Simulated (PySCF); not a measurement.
# GaCl3 (gallium trichloride (monomer)): levels of theory compared

We compute a comparison of 5 runs (HF/3-21G, M06-2X/6-31G**, PBE0/def2-SVP, r2SCAN/6-31G*, B3LYP/6-31G*) of GaCl3 (gallium trichloride (monomer)). The job is set up through a Python script.

Program for the calculation: PySCF 2.14.0.

### Step 1. The molecule

The species is GaCl3 (4 atoms), meant as a singlet with charge 0. As SMILES, `[Cl][Ga]([Cl])[Cl]`. The shape is that of a PBE0-D4/def2-TZVP optimisation.

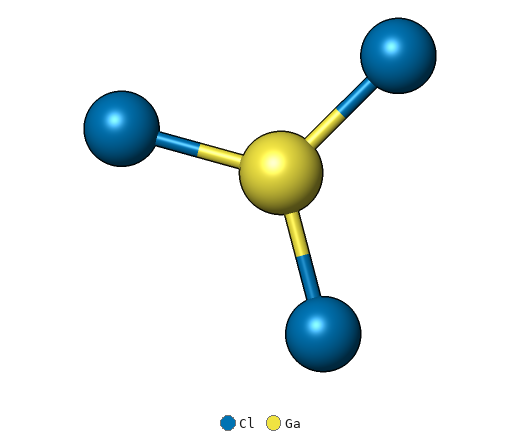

The structure, seen from a chosen angle (chlorine blue, gallium yellow).

### Step 2. Energy and forces at HF/3-21G (run 1)

File input.py:

```python
from pyscf import gto

mol = gto.Mole()
mol.atom = [
    ('Cl', (0.866700, 0.371400, 1.887500)),
    ('Ga', (0.013800, -0.015100, -0.005100)),
    ('Cl', (-0.090300, -1.995000, -0.731600)),
    ('Cl', (-0.734700, 1.578300, -1.171100)),
]
mol.max_memory = 1860
mol.verbose = 4
mol.basis = '3-21g'
mol.build()

myscf = mol.RHF()
myscf.conv_tol = 1e-10
myscf.kernel()
if not myscf.converged:
    myscf = myscf.newton().run(myscf.mo_coeff, myscf.mo_occ)

energy = myscf.e_tot
print('Final energy', energy)
grad = myscf.nuc_grad_method().kernel()
myscf.analyze()
```

Run with:

```console
$ OMP_NUM_THREADS=1 python input.py
```

The program printed:

```text
PySCF version 2.14.0

[... 75 lines left out ...]
MO #1   energy= -376.580758800099  occ= 2
[... 11 lines left out ...]
MO #13  energy= -7.99072070053206  occ= 2
[... 11 lines left out ...]
MO #25  energy= -1.26300851272066  occ= 2
[... 11 lines left out ...]
MO #37  energy= -0.495227508017263 occ= 2
[... 11 lines left out ...]
MO #49  energy= 0.325228679331165  occ= 0
[... 11 lines left out ...]
MO #61  energy= 0.994015512691389  occ= 0
[... 68 lines left out ...]
Dipole moment(X, Y, Z, Debye): -0.00068, -0.00002, -0.00033
```

Wall time 3.3 s (1 thread of Intel Xeon at 2.70GHz, shared host); peak memory 0.13 GiB.

### Step 3. Energy and forces at M06-2X/6-31G(d,p) (spherical functions) (run 2)

File run.py:

```python
from pyscf import gto, dft

mol = gto.Mole()
mol.atom = 'Cl 0.866700 0.371400 1.887500; Ga 0.013800 -0.015100 -0.005100; Cl -0.090300 -1.995000 -0.731600; Cl -0.734700 1.578300 -1.171100'
mol.basis = '6-31g**'
mol.max_memory = 1860
mol.spin = 0
mol.verbose = 4
mol.build()

calc0 = dft.RKS(mol, xc='m06-2x')
calc0.conv_tol = 1e-10
calc0.grids.level = 5
calc0.kernel()
if not calc0.converged:
    calc0 = calc0.newton().run(calc0.mo_coeff, calc0.mo_occ)

energy = calc0.e_tot
print('Final energy', energy)
grad = calc0.nuc_grad_method().kernel()
dip = calc0.dip_moment()
pop, q = calc0.mulliken_pop()
```

Run with:

```console
$ OMP_NUM_THREADS=1 python run.py
```

The program printed:

```text
PySCF version 2.14.0

[... 71 lines left out ...]
converged SCF energy = -3305.22393995581
Final energy -3305.223939955809
[... 11 lines left out ...]
Dipole moment(X, Y, Z, Debye): -0.00045, -0.00006, -0.00025
[... 91 lines left out ...]
charge of    3Cl =     -0.10821
```

It took 44 s on 1 thread of Intel Xeon at 2.70GHz, shared host; peak memory 0.84 GiB.

Runs 3 to 4 aren't shown in full; the table further down has their settings and results.

### Step 4. Energy and forces at B3LYP/6-31G(d) (Cartesian functions) (run 5)

File mol.xyz:

```xyz
4
Cl3Ga
Cl     0.866700     0.371400     1.887500
Ga     0.013800    -0.015100    -0.005100
Cl    -0.090300    -1.995000    -0.731600
Cl    -0.734700     1.578300    -1.171100
```

File run.py:

```python
# [Cl][Ga]([Cl])[Cl]
from pyscf import gto, dft

molecule = gto.M(
    atom='mol.xyz',
    verbose=4,
    max_memory=1860,
    cart=True,
    basis='6-31g*',
    charge=0,
)

myscf = dft.RKS(molecule)
myscf.xc = 'b3lyp'
myscf.conv_tol = 1e-10
myscf.grids.level = 5
myscf.kernel()
if not myscf.converged:
    myscf = myscf.newton().run(myscf.mo_coeff, myscf.mo_occ)

e_final = myscf.e_tot
print('E(%s) = %.9f' % ('B3LYP', e_final))
grad = myscf.nuc_grad_method().kernel()
dip = myscf.dip_moment()
pop, q = myscf.mulliken_pop()
```

Run with:

```console
$ OMP_NUM_THREADS=1 python run.py
```

The program printed:

```text
PySCF version 2.14.0

[... 69 lines left out ...]
converged SCF energy = -3305.37945268396
[... 12 lines left out ...]
Dipole moment(X, Y, Z, Debye): -0.00041, -0.00005, -0.00025
[... 97 lines left out ...]
charge of    3Cl =     -0.07272
```

Run time: 36 s. Hardware: 1 thread of Intel Xeon at 2.70GHz, shared host; peak memory 0.9 GiB.

### Step 5. Overview of the runs

| run | level | integration grid | Cartesian functions | energy (Eh) | dipole moment (D) | HOMO energy (eV) | LUMO energy (eV) | wall time |
| --- | --- | --- | --- | --- | --- | --- | --- | --- |
| 1 | HF/3-21G | – | no | -3285.919165 | 0.00 | -13.19 | 0.76 | 3.3 s |
| 2 | M06-2X/6-31G** (spherical functions) | 5 | no | -3305.223940 | 0.00 | -10.78 | -1.18 | 44 s |
| 3 | PBE0/def2-SVP | 5 | no | -3304.238352 | 0.00 | -9.32 | -1.79 | 26 s |
| 4 | r2SCAN/6-31G* (spherical functions) | 5 | no | -3305.180187 | 0.00 | -8.41 | -2.82 | 43 s |
| 5 | B3LYP/6-31G* (Cartesian functions) | 5 | yes | -3305.379453 | 0.00 | -9.12 | -2.41 | 36 s |

### Step 6. What came out

| quantity | value |
| --- | --- |
| run 5: total energy | -3305.37945 Eh |
| run 5: dipole moment | 0.00 D |
| run 5: HOMO energy | -9.12 eV |
| run 5: LUMO energy | -2.41 eV |
| run 5: HOMO–LUMO gap | 6.71 eV |
| run 5: largest force on an atom | 0.465 eV/Å |

**Reading.** The HOMO–LUMO gap runs from 5.59 eV (r2SCAN/6-31G*) to 13.95 eV (HF/3-21G). The two ends differ in method and basis. Totals of different functionals can't be ranked against each other. All runs together took 2.5 min, the longest 44 s.
